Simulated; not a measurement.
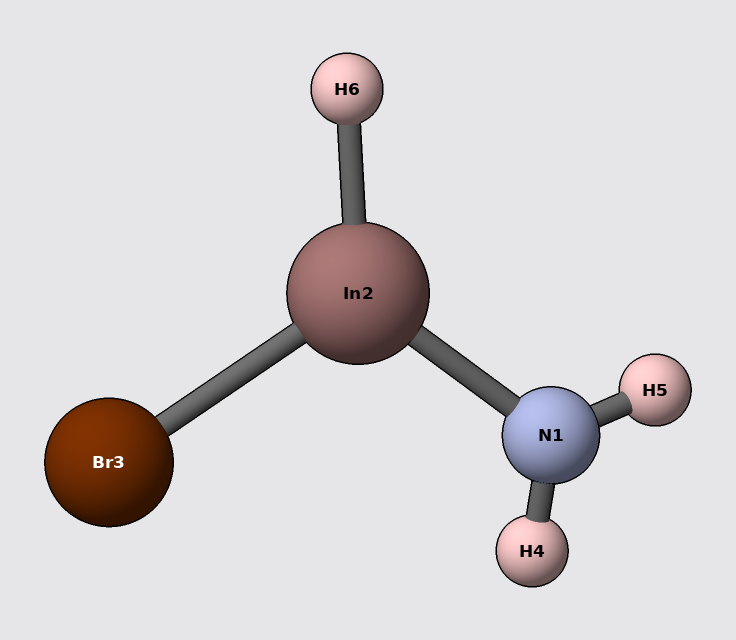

The questions are on Mulliken charges. The geometry was computed by an optimisation with PBE0-D4/def2-TZVP. No frequency run is at hand to confirm it as a minimum. Level of theory: RKS PBE0-D4/def2-TZVP, core potentials on In.

Which atom carries the highest charge (most positive or least negative)?

Answer. In2 (0.71 e).

And the lowest?

Answer. N1 (−0.74 e).

Give the Mulliken charges atom by atom.

```json
{"atom": "N1", "value (e)": "−0.74"}
{"atom": "In2", "value (e)": "0.71"}
{"atom": "Br3", "value (e)": "−0.41"}
{"atom": "H4", "value (e)": "0.25"}
{"atom": "H5", "value (e)": "0.24"}
{"atom": "H6", "value (e)": "−0.05"}
```

Mulliken values depend strongly on the basis set and can even reverse the polarity of a bond.

Run time: the PBE0-D4/def2-TZVP relaxation behind this (6 atoms in its input) needed 21 s of wall time on 4 threads (processor not recorded). The program was a development build.
